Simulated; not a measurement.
**C4H4O (furan): B2PLYP/def2-SVP**

What is the electronic atomisation energy of C4H4O (furan) at B2PLYP/def2-SVP? 

The calculation is run with an electronic-structure code.

## Step 1: Starting point

C4H4O: 9 atoms, total charge 0, spin state singlet. As SMILES, `c1ccoc1`. The shape is that of a PBE0-D4/def2-TZVP optimisation.

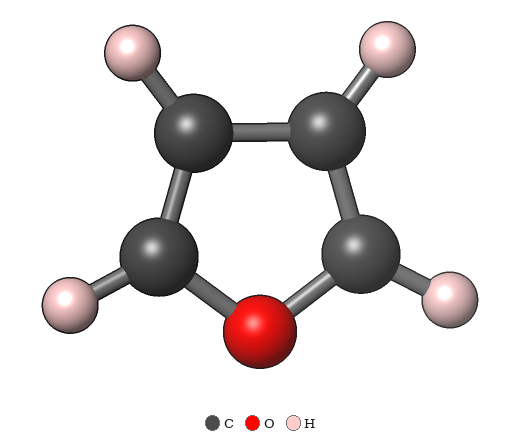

The structure, seen from a chosen angle (carbon dark grey, oxygen red, hydrogen pink).

## Step 2: The energy at B2PLYP/def2-SVP

Contents of job.yaml:

```yaml
basis:
  gaussian: {orbitals: def2-SVP}
crystal:
  periodic: [false, false, false]
  atoms:
    - {symbol: C, position_ang: [0.281100, 0.977400, -0.084000]}
    - {symbol: C, position_ang: [0.817600, -0.248800, -0.579600]}
    - {symbol: C, position_ang: [-0.000500, -1.224800, -0.122600]}
    - {symbol: O, position_ang: [-1.001000, -0.697400, 0.616400]}
    - {symbol: C, position_ang: [-0.817300, 0.641100, 0.630900]}
    - {symbol: H, position_ang: [0.663600, 1.973100, -0.240900]}
    - {symbol: H, position_ang: [1.694300, -0.382300, -1.192800]}
    - {symbol: H, position_ang: [-0.006600, -2.296600, -0.230700]}
    - {symbol: H, position_ang: [-1.542600, 1.212000, 1.186300]}
hamiltonian: {xc: {name: B2PLYP}}
correlation: {frozen_orbitals: {C: 1, H: 0, O: 1}}
accuracy: high
output: {orbitals: {seedname: orbitals}}
```

Started as:

```bash
$ dft run job.yaml --threads 1 --pin off --max-ram 3480MiB --events-out events.jsonl --progress --plain --runs-dir runs
```

The log of the run:

```text
Warning: RAYON_NUM_THREADS=1 ignored (pool sized by the plan → 1); use --threads N
Functional definition: B2PLYP
  name "B2PLYP"
  parameter a = 0.53
  parameter c = 0.27
  exchange = (1 - a)*b88_x + a*exact_x
  correlation = (1 - c)*lyp_c + c*(mp2_os + mp2_ss)
2169 factors; integrals over basis functions are off by at most 3.3e-9 eV
mean field evaluation 1: about -6238.3314 eV, gradient 3.4e1 eV
mean field evaluation 2: about -6238.9770 eV, gradient 3.3e1 eV
mean field evaluation 4: about -6241.7688 eV, gradient 4.9e0 eV
mean field evaluation 8: about -6241.8356 eV, gradient 4.8e-1 eV
mean field evaluation 16: about -6241.8361 eV, gradient 3.8e-5 eV
mean field -6241.83610652 eV, -229.3832460460 hartree, gradient 3.0e-8 eV, S^2 0.000000; 0 other end points of the search recorded, 0 dependent functions left out
5 core orbitals not correlated: weight in the atoms' cores, before any rotation towards them, 1.000 or more for the frozen orbitals, at most 0.000 for the correlated occupied ones
reference -6241.83612967 eV, -229.3832468968 hartree; 13, 13 occupied and 72, 72 virtual orbitals, 2169 factors
second order -23.53951567 eV of doubles, -0.00000000 eV of singles
Total energy: -6248.19179890 eV, -229.6168134330 hartree
```

Run time: 9.3 s. Hardware: 1 thread of Arm Neoverse V2, shared host; peak memory 0.3 GiB.

## Step 3: The C atom

Contents of job.yaml:

```yaml
crystal:
  periodic: [false, false, false]
  atoms:
    - {symbol: C, position_ang: [0.000000, 0.000000, 0.000000]}
basis:
  gaussian:
    orbitals: def2-SVP
accuracy: high
correlation:
  frozen_orbitals: {C: 1}
hamiltonian:
  xc: {name: B2PLYP}
magnetization:
  spin_polarized: true
  initial_magnetization: 2
```

Run the same way, it converges to -37.77593 Eh (log not shown).

## Step 4: The H atom, same level

Contents of job.yaml:

```yaml
crystal:
  periodic: [false, false, false]
  atoms:
    - {symbol: H, position_ang: [0.000000, 0.000000, 0.000000]}
basis:
  gaussian:
    orbitals: def2-SVP
magnetization:
  spin_polarized: true
  initial_magnetization: 1
hamiltonian:
  xc: {name: B2PLYP}
correlation:
  frozen_orbitals: {H: 0}
accuracy: high
```

Run the same way, it converges to -0.49793 Eh (log not shown).

## Step 5: The O atom

Contents of molecule.yaml:

```yaml
crystal:
  periodic: [false, false, false]
  atoms:
    - symbol: O
      position_ang: [0.000000, 0.000000, 0.000000]
basis:
  gaussian:
    orbitals: def2-SVP
magnetization:
  spin_polarized: true
  initial_magnetization: 2
hamiltonian:
  xc: {name: B2PLYP}
correlation:
  frozen_orbitals: {O: 1}
accuracy: high
```

Run the same way, it converges to -74.94441 Eh (log not shown).

## Step 6: Results

At B2PLYP/def2-SVP, 5 core orbitals frozen:

| quantity | value |
| --- | --- |
| molecule: total energy | -229.61681 Eh |
| molecule: HOMO energy (SCF part's orbitals) | -7.42 eV |
| molecule: LUMO energy (SCF part's orbitals) | 1.97 eV |
| molecule: HOMO–LUMO gap (SCF part's orbitals) | 9.38 eV |
| C atom: total energy | -37.77593 Eh |
| C atom: ⟨S²⟩ | 2.004 |
| H atom: total energy | -0.49793 Eh |
| H atom: ⟨S²⟩ | 0.750 |
| O atom: total energy | -74.94441 Eh |
| O atom: ⟨S²⟩ | 2.003 |
| electronic atomisation energy | 42.912 eV |

In words: Taking the molecule apart into free atoms costs 42.91 eV (990 kcal/mol), before zero-point energy and without spin-orbit coupling.
